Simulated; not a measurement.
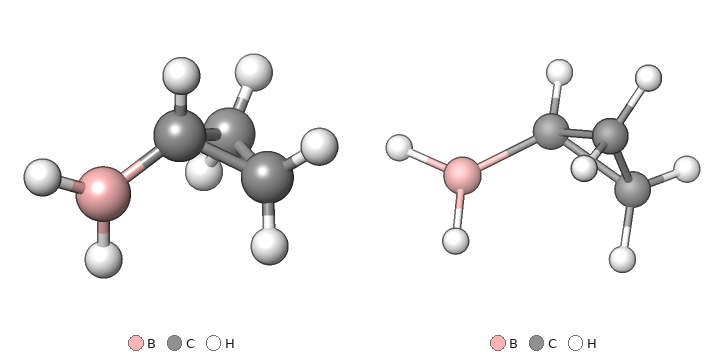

Both panels show the same species.

Computed geometry: PBE0-D4/def2-TZVP optimisation.

Description:

The molecule is C₃H₇B. As SMILES it reads `BC1CC1`. Independent rings (smallest set): 1 of 3 members. Among its groups: B–H bond. This geometry has Cs symmetry. Coordination, clear cases only: 1 B trigonal planar.

More results for the same structure follow; atom numbers are the same in all pictures, views and colours differ.

Geometry

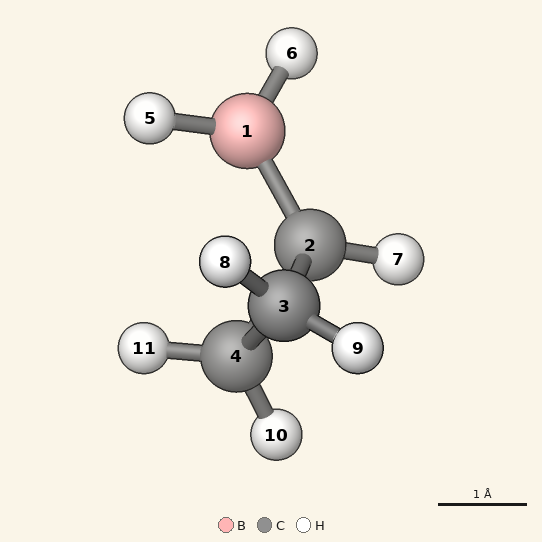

Give these bond angles: C2–B1–H5, C2–B1–H6, B1–C2–C3, B1–C2–H7, C3–C2–C4, C3–C2–H7, C2–C3–C4, C2–C3–H9, C2–C3–H8, C4–C3–H9, C4–C3–H8.

| angle | degrees |
| --- | --- |
| C2–B1–H5 | 118.6 |
| C2–B1–H6 | 122.4 |
| B1–C2–C3 | 117.3 |
| B1–C2–H7 | 120.5 |
| C3–C2–C4 | 57.2 |
| C3–C2–H7 | 114.1 |
| C2–C3–C4 | 61.4 |
| C2–C3–H9 | 115.5 |
| C2–C3–H8 | 117.2 |
| C4–C3–H9 | 118.6 |
| C4–C3–H8 | 118.7 |

Dipole moment

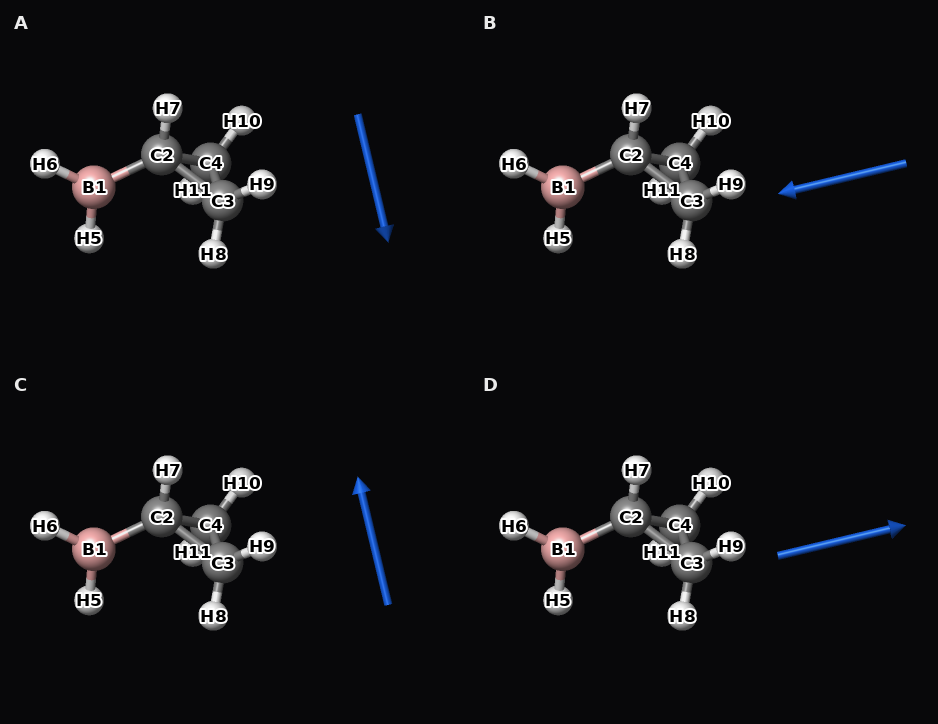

The same molecule four times, each with an arrow. Properties computed with RKS PBE0-D4/def2-TZVP.

**Which arrow points along the dipole moment, from the negative to the positive end?**

D. The dipole moment is 1.30 D; it points from the side of H6 to the side of H9, H10 (the outermost atoms at the two ends).

Thermal motion

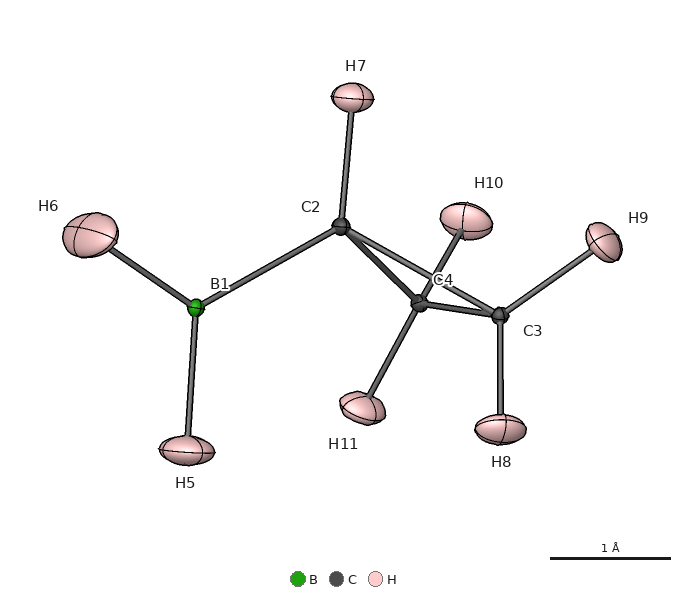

Displacement ellipsoids at the 50 % level, from the internal vibrations of the free molecule (harmonic, no overall translation or rotation; no half-axis is drawn under 0.075 Å). Vibrations computed with RKS PBE0-D4/def2-TZVP. Temperature: 0 K (zero-point motion alone).

List U_eq and the three principal root-mean-square amplitudes for each kind of atom.

| atom | U_eq (Å²) | rms amplitudes (Å) |
| --- | --- | --- |
| B1 | 0.0015 | 0.024, 0.042, 0.046 |
| C2 | 0.0022 | 0.030, 0.039, 0.064 |
| C3, C4 | 0.0012 | 0.025, 0.029, 0.047 |
| H5 | 0.0200 | 0.080, 0.147, 0.178 |
| H6 | 0.0323 | 0.086, 0.133, 0.268 |
| H7 | 0.0118 | 0.080, 0.116, 0.125 |
| H8, H11 | 0.0134 | 0.075, 0.121, 0.141 |
| H9, H10 | 0.0140 | 0.078, 0.121, 0.146 |

Charges

The questions are on Mulliken charges. Method: RKS PBE-D4/def2-TZVPP.

Give the Mulliken charges atom by atom.

```
atom  value (e)
  B1      −0.07
  C2      −0.12
  C3      −0.13
  C4      −0.13
  H5       0.00
  H6       0.01
  H7       0.08
  H8       0.09
  H9       0.09
 H10       0.09
 H11       0.09
```

Mulliken values depend strongly on the basis set and can even reverse the polarity of a bond.

Wall times with 11 atoms in the input: PBE-D4/def2-TZVPP single point, 3.2 s; PBE0-D4/def2-TZVP relaxation, 23 s; PBE0-D4/def2-TZVP vibrational analysis, 2.6 min. They ran on 2 threads of Arm Neoverse V1. Launch command: `dft run in.yaml --threads 2 --pin off --events-out ev --progress --plain --max-ram 4352MiB`. This isn't a like-for-like benchmark. The hosts were shared with other jobs. The program was a development build.
